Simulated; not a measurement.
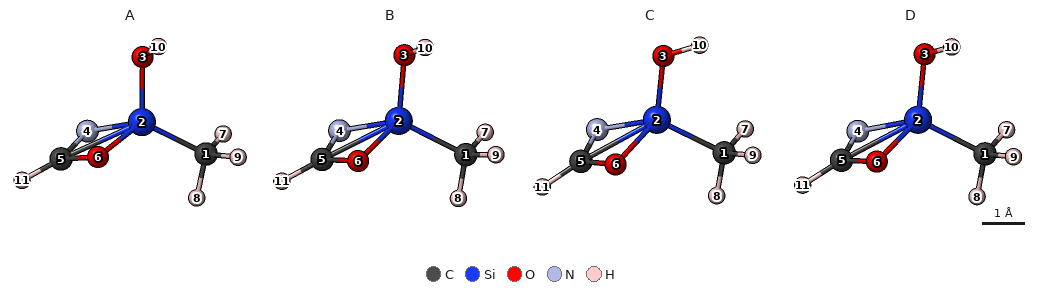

4 geometries from one relaxation of C$_{2}$H$_{5}$NO$_{2}$Si (coarse preliminary run), in shuffled order. A ball-and-stick model, seen at a tilt.

The start comes from a force field.

The calculation used RKS PBE-D4/def2-SVP. (force threshold 0.03 eV/Å; at most 200 steps)

**Order the frames from highest to lowest energy.**

A, B, D, C. They are steps 0, 2, 4, 11, at +29.2 kcal/mol, +1.30 kcal/mol, +0.42 kcal/mol relative to the last. After 10 accepted moves (11 points after the start) the energy has fallen by 29.2 kcal/mol. Largest force component: 6.1 eV/Å at the start, 0.026 eV/Å at the end. The line search rejected the trial step at point 6 of the run, counted from 0. The atom that moves furthest after the best rigid fit is H10 (0.63 Å). Largest moves by element: H 0.63 Å, N 0.25 Å, O 0.20 Å, Si 0.14 Å, C 0.10 Å. Near-neighbour distances that change, for instance: Si2–O6 1.647 → 1.784 Å, Si2–N4 1.673 → 1.785 Å, C1–H7 1.043 → 1.109 Å, Si2–C5 2.137 → 2.079 Å. Among the angles between lasting bonds that change: N4–C5–O6 101.9° → 116.4°, N4–C5–H11 139.8° → 127.5°, C1–Si2–O6 121.1° → 111.8°. Among other motions, torsion angles change about Si2–O3 by about 50°.

Timing: a run of the calculation behind this (11 atoms in its input) took 15 s of wall time on 4 threads of Arm Neoverse V2. Command: `dft run in.yaml --threads 4 --pin off --events-out ev --progress --plain --max-ram 10444MiB`. The host was shared, and the program was a development build.
